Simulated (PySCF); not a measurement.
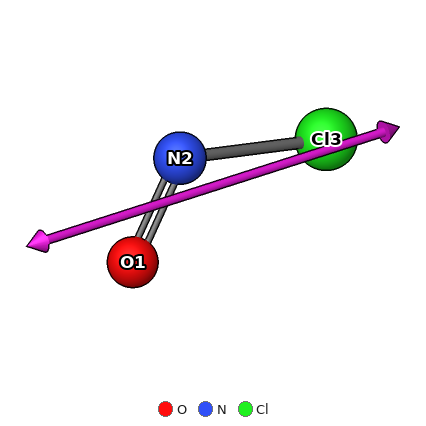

The double arrow shows the direction of the transition dipole to excited singlet state 6 (its length means nothing). Computed geometry: GFN2-xTB optimisation. No frequency run is at hand to confirm it as a minimum. Properties computed with TDDFT ωB97X-D/def2-SVPD, vertical, gas phase, core orbitals frozen in the response (PySCF 2.14.0).

**How is the transition polarised?**

In the molecular plane, nearly parallel to the N2–Cl3 bond.

**Give its energy, strength and character.**

7.18 eV (173 nm), oscillator strength 0.38, of mixed character, with the largest part HOMO → LUMO+1 (weight 0.50); transition dipole 3.76 D.

The TDDFT wB97X-D/def2-SVPD run behind this (3 atoms in its input) took 2.3 s of wall time on one thread (processor not recorded).
